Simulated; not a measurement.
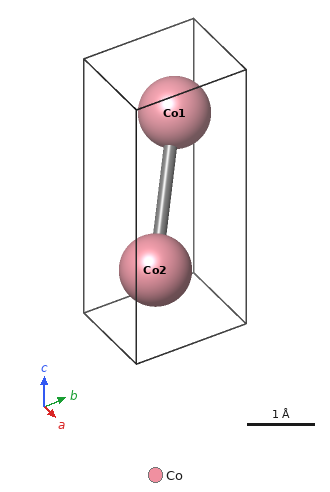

Figure 1. The input geometry (ball-and-stick view of the cell of the calculation, seen slightly off an axis; atoms are numbered from 1 in the order of the input).

**Co: single-point calculation**

- system: Co (P6₃/mmc, 2 atoms in the cell)
- method: DFT r2SCAN, scalar-relativistic, plane waves, PAW, no spin polarisation

It belongs to a series of runs on one base structure; here: no spin polarisation. Figures and captions count atoms from 1; the log counts them from 0 in places.

**Input**
```yaml
crystal:
  lattice:
    - [2.4727216273, 0.0, 0.0]
    - [-1.2363608136, 2.1414397457, 0.0]
    - [0.0, 0.0, 4.0144885299]
  atoms:
    - { symbol: Co, position: [0.3333333333, 0.6666666667, 0.75] }
    - { symbol: Co, position: [0.6666666667, 0.3333333333, 0.25] }
basis:
  ecutwfc: 600
  ecutrho_ratio: 5
kpoints:
  mp_grid: { grid: [20, 20, 10] }
hamiltonian:
  xc: r2scan
scf:
  occupations: { method: gaussian, width: 0.05 }
output:
  forces: true
  stress: true
  eigenvalues: true
```

Run on 2 threads of an Arm (aarch64) CPU, shared host.

**Output**
```
Engine: dft, aarch64-unknown-linux-gnu
Pseudopotentials: kind: paw
Pseudopotential: Co, paw, valence charge 17, recommended cutoff 500 eV (meta_gga), Co.paw
Functional definition: r2SCAN
  parameter k0 = 0.174
  parameter k1 = 0.065
  parameter a1 = 4.9479
  exchange = r2scan_x(k0 = k0, k1 = k1, a1 = a1)
  correlation = r2scan_c
Crystal: 2 atoms, lattice volume = 21.257 Å³
Basis set: ecut = 600 eV, 701 PW (Γ), exchange–correlation on 96×96×144 points (64 copies of the dense FFT grid, shifted against one another)
Bands: 21, of which v1, the nominal top of the filled ones, is band 17 counted from 1 (16 counted from 0)
Symmetry: 24 space group operations
Space group: P63/mmc (ITA 194), of the structure as read, at distance tolerance 2.8e-5 Å
k-points: 264 of 4000
Non-local potential: Co, projectors of the file, l = 0: 3, l = 1: 2, l = 2: 3, l = 3: 1
PAW form: soft (Blöchl's): semilocal exchange-correlation on the pseudo side does not see the compensation charge
PAW frozen core: Co, regenerated for the run's functional (the file was generated under x = pbe(κ = 0.804, μ = 0.2195149727645171), c = pbe(β = 0.06672455060314922))
PAW one-centre angular grid: Co, 590 points (default); XC on 160 Gauss nodes
Initial density: superposition of atomic densities (neutral atoms: chi_scale 0, normalization atom), corrected by the library's trained network
Initial wavefunctions: pseudopotential atomic-orbital guess
Functional: x = r2scan, c = r2scan; τ floored in thin density (d = 2e-4 eV/Å³)
SCF iter   1: F=—  HF=-10261.884377 eV  |F-HF|=—  |Δ(HF+E_count)|=         —  Δρ=8.05e-3  dr2=4.10e-3  dr2_τ=4.75e-2  ethr=1.77e-3  ⟨swp⟩=5.3  Hψ=21349  notcnv=0
preconditioner: auto → none  [metal: Δε(μ)=0.004 eV  Ē_g=6.295 eV  σ=0.050 eV  W_gap=0.04  n_scr=8 (ndim 8)  ℏωp=34.2 eV  f_vac=0.000  D(μ)=5.02/eV (n_scr^D=98)  sad-step TF]
SCF iter   2: F=—  HF=-10261.973093 eV  |F-HF|=—  |Δ(HF+E_count)|=   8.87e-2  Δρ=1.19e-2  dr2=1.50e-2  dr2_τ=3.43e-4  ethr=1.21e-5  ⟨swp⟩=2.0  Hψ=13171  notcnv=0  defer=29
SCF iter   3: F=—  HF=-10261.973506 eV  |F-HF|=—  |Δ(HF+E_count)|=   4.13e-4  Δρ=7.37e-3  dr2=6.12e-3  dr2_τ=1.24e-4  ethr=1.21e-5  ⟨swp⟩=2.0  Hψ=11030  notcnv=0  defer=29
SCF iter   4: F=—  HF=-10261.972371 eV  |F-HF|=—  |Δ(HF+E_count)|=   1.13e-3  Δρ=3.85e-3  dr2=1.60e-3  dr2_τ=1.58e-5  ethr=1.21e-5  ⟨swp⟩=2.0  Hψ=8698  notcnv=0  defer=29
SCF iter   5: F=—  HF=-10261.972173 eV  |F-HF|=—  |Δ(HF+E_count)|=   1.99e-4  Δρ=5.17e-4  dr2=2.30e-5  dr2_τ=1.52e-6  ethr=4.70e-6  ⟨swp⟩=2.0  Hψ=8435  notcnv=0  defer=29
SCF iter   6: F=—  HF=-10261.972199 eV  |F-HF|=—  |Δ(HF+E_count)|=   2.65e-5  Δρ=3.83e-4  dr2=1.58e-5  dr2_τ=4.71e-7  ethr=6.78e-8  ⟨swp⟩=2.0  Hψ=10004  notcnv=0  defer=29
SCF iter   7: F=—  HF=-10261.972197 eV  |F-HF|=—  |Δ(HF+E_count)|=   2.31e-6  Δρ=3.98e-5  dr2=1.97e-7  dr2_τ=5.81e-9  ethr=4.64e-8  ⟨swp⟩=2.0  Hψ=7665  notcnv=0  defer=29
SCF iter   8: F=-10261.972197 eV  HF=-10261.972197 eV  |F-HF|=5.55e-8  |Δ(HF+E_count)|=   1.48e-8  Δρ=2.49e-5  dr2=7.05e-8  dr2_τ=3.03e-9  ethr=2.94e-10  ⟨swp⟩=4.7  Hψ=20453  notcnv=0
SCF 1 converged in 8 iterations: F = -10261.972197 eV  dr2 = 7.05e-8
  greatest PAW one-centre occupation: 1.002 electrons in one spin orbital (limit 2), on the Co atom at site 1 (counted from 0), in its partial waves of l = 0
```

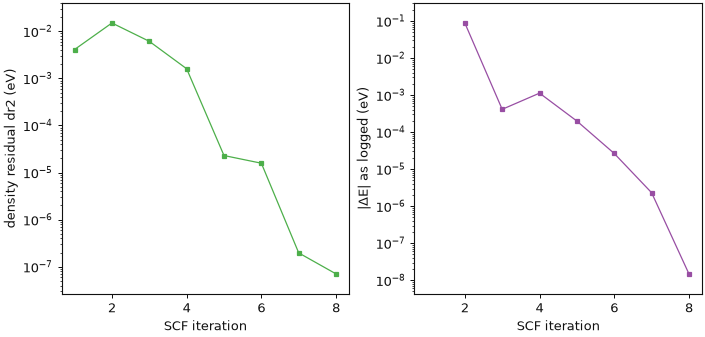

Figure 2. Convergence of the self-consistent field: density residual dr2 and size of the energy change against the SCF iteration. The residual comes down, with one marked jump up, by a factor of about 4, at step 2.

```
SCF converged after 8 iterations
Free energy (F): -10261.972197 eV
Harris-Foulkes:  -10261.972197 eV  (|F-HF|=5.55e-8)
Internal energy: -10261.965901 eV  (E = F + TS)
E sigma→0 (E₀):  -10261.969049 eV
Entropy (-TS):   -0.006295 eV (-3.148 meV/atom)
Fermi energy:    18.897955 eV
--- Per-component energies (eV) ---
  E_band       = -521.362604
  E_kinetic    = 910.588932
  E_local      = -5611.221505  (includes V_loc(G=0)·N_el)
  E_nonlocal   = 910.994612
  E_hartree    = 2356.523256
  E_xc         = -315.526105
  E_vxc        = -460.225618  (∫ρ·V_xc dr)
  E_paw        = -3046.246613  (= ΣΔE_a)
  E_vpaw       = -1014.003930  (= ΣTr[D̂ρ^β])
  E_aug_tail   = 0.000008  (compensation charges beyond the density's cutoff)
  E_vtau       = 29.432312  (kinetic-family band-sum trace: ∫τ·v_τ [+ j·A + Jᵃ·Aᵃ] dr)
  E_ewald      = -5466.488075
  E_core_change = -0.590412  (= ΣΔE_core)
  E_smearing   = -0.006295  (= −TS)
  E_closure    = 0.000000  (closes the sum)
  Σ components = -10261.972197   (vs F -10261.972197, Δ=0.00e0)
--- Forces (eV/Å), atoms counted from 1 ---
  atom   1  Co    -0.00000000     0.00000000     0.00000000
  atom   2  Co     0.00000000    -0.00000000     0.00000000
  max |Σ_I F_I| component: 0.00e0 eV/Å
--- Stress (GPa, compression-positive) ---
      -15.565882       0.000000       0.000000
        0.000000     -15.565882       0.000000
        0.000000       0.000000     -17.685713
  P = ⅓ Tr σ = -16.2725 GPa (-162.725 kbar)
--- Band table (eV; the first three rows and the last of 264) ---
  k-point 0: bands = ["-79.7257", "-79.6635", "-41.7184", "-41.3778", "-41.3778", "-41.3452", "-41.3249", "-41.3249", "9.3758", "13.9234", "16.9560", "17.0135", "17.0135", "17.3652", "17.3652", "17.7654", "17.7654", "18.5995", "18.9818", "18.9818", "26.1313"]
  k-point 1: bands = ["-79.7242", "-79.6650", "-41.7094", "-41.3765", "-41.3765", "-41.3545", "-41.3262", "-41.3262", "9.4827", "13.8770", "16.9243", "16.9826", "16.9826", "17.3341", "17.3341", "17.8363", "17.8363", "18.2537", "18.9767", "18.9767", "26.7086"]
  k-point 2: bands = ["-79.7198", "-79.6695", "-41.6833", "-41.3814", "-41.3727", "-41.3727", "-41.3299", "-41.3299", "9.7993", "13.6966", "16.8353", "16.9248", "16.9248", "17.2509", "17.2509", "17.5214", "18.0096", "18.0096", "18.9540", "18.9540", "28.1719"]
  k-point 263: bands = ["-79.6507", "-79.6507", "-41.6286", "-41.6286", "-41.5383", "-41.5383", "-41.4066", "-41.4066", "15.3295", "15.3295", "15.6923", "15.6923", "16.3900", "16.3900", "17.7837", "17.7837", "19.0460", "19.0460", "24.9282", "24.9282", "27.0701"]
```

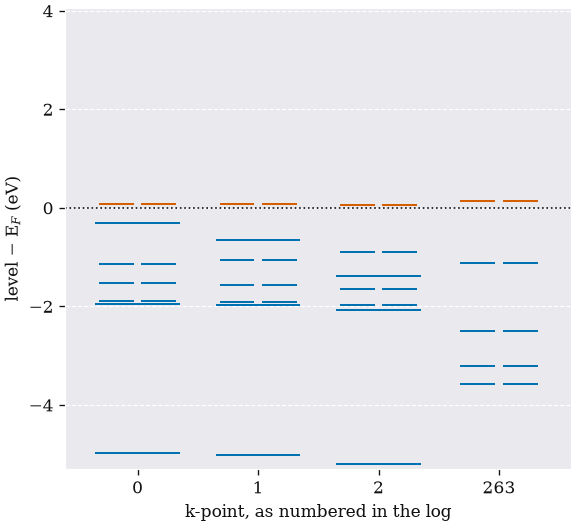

Figure 3. Kohn–Sham levels near the Fermi level (dotted) at the few k-points that the log prints; levels within 0.02 eV of each other stand side by side. The system is metallic on the full mesh.

**Key numbers**

| quantity | value |
| --- | --- |
| outcome | converged |
| space group (tolerance 0.01 Å) | P6₃/mmc (194) |
| electrons treated | 34 |
| free energy | −10261.9722 eV |
| Fermi energy | 18.898 eV |
| gap on the k-point mesh | none (metallic) |
| pressure | −16.27 GPa |
| largest force (length of the vector) | under 0.001 eV/Å |
| wall time | 9.1 s (CPU time 18 s) |
| peak memory | 0.5 GiB |

The run has no spin polarisation, so a magnetic state may lie lower. The cell is under a tension of 16.3 GPa at this level, so it is not at its equilibrium volume.
